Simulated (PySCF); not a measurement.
# C₃H₁₀AsGeN (SMILES C=N[CH2][GeH2][AsH]C): what the fields show

Input

```
{"job": {"kind": "uv", "xc": "B3LYP", "basis": "def2-SVPD", "nstates": 8, "ntriplets": 3}, "charge": 0, "multiplicity": 1}
C      2.412291     0.537709    -1.053513
N      1.259658     0.652075    -0.571091
C      1.042696     0.529855     0.825297
Ge    -0.087000    -1.127748     0.938857
As    -1.153071    -1.097209    -1.201171
C     -2.226448     0.523400    -0.832903
H      3.312542     0.400771    -0.446039
H      2.534196     0.584426    -2.125036
H      0.437759     1.376746     1.155249
H      1.966866     0.496354     1.416019
H     -0.880176    -1.057561     2.244905
H      0.884701    -2.269046     1.206733
H     -2.244113    -2.058150    -0.776823
H     -2.716546     0.480870     0.137874
H     -2.987023     0.650195    -1.603135
H     -1.563931     1.386256    -0.863770
```

Command:

```sh
OMP_NUM_THREADS=1 python probes_run.py task.json out
```

Geometry: GFN2-xTB.

Method: B3LYP/def2-SVPD, SCF density, gas phase in PySCF.

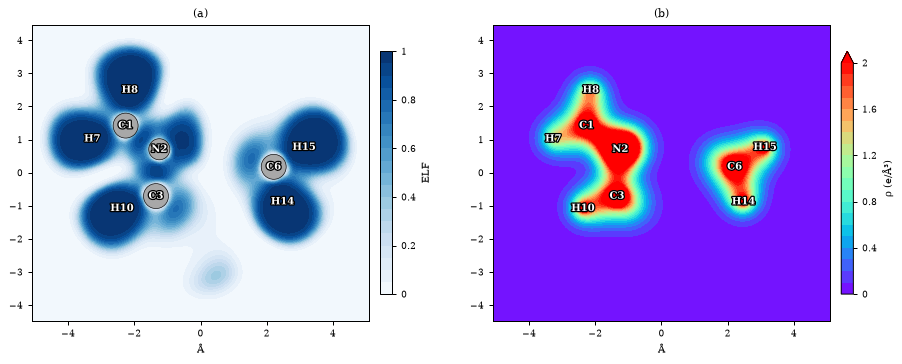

Figure 1. (a) ELF; (b) electron density on the plane of atoms N2, C3 and H10. Grey discs cover the atomic cores in the ELF map.

Q: What do the fields say about this system?

A:
- Atoms in the plane: C, N and H.
- C–N (1.25 Å): ρ is about 2.9 e/Å³ halfway; the ELF peaks at about 0.90 between the atoms; a short, multiple covalent bond.
- C–H (1.08 Å): ρ is about 2.1 e/Å³ halfway; the ELF climbs to about 1 towards the hydrogen, as it does in any bond to H (an ordinary covalent bond to hydrogen).
- C–N (1.42 Å): ρ is about 2.1 e/Å³ halfway; the ELF peaks at about 0.95 between the atoms; a covalent bond.

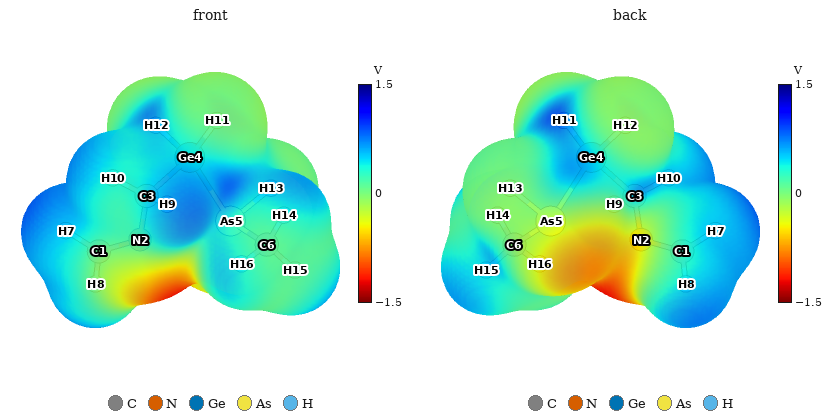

Figure 2. The molecular electrostatic potential painted on the density surface at 0.002 e/bohr³, seen from the front and from behind; the colour scale runs from red (negative) to blue (positive).

Q: Describe the electrostatic potential map.

A: The most negative region (about −1.1 V, or −25 kcal/mol for a unit charge) lies over N2, the most positive (about +0.8 V, or +18 kcal/mol for a unit charge) over Ge4, H7 and H9. N2 is a likely acceptor of a hydrogen bond.

Time and hardware: the TDDFT B3LYP/def2-SVPD run behind this (16 atoms in its input) took 2 min (wall time) on one thread of Arm Neoverse N1, with a peak memory of 0.97 GiB. The host was shared with other jobs, which can slow a run.
